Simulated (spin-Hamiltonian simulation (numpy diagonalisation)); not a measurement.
# EPR of V³⁺ as the crystal turns

Each point is a computed resonance of V³⁺ at 34 GHz for one direction of the field in the xy plane. Spin S = 1; g = 1.9684, 1.9720 and 1.9466 along x, y and z; D = −6190 MHz; E = −386 MHz. Nuclei are left out.

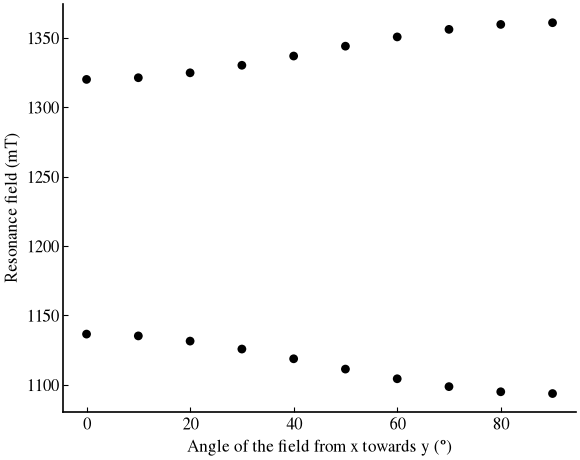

A spin of 1 has two allowed transitions in a strong field. With the field along x the lines run from 1136.5 to 1320.0 mT.
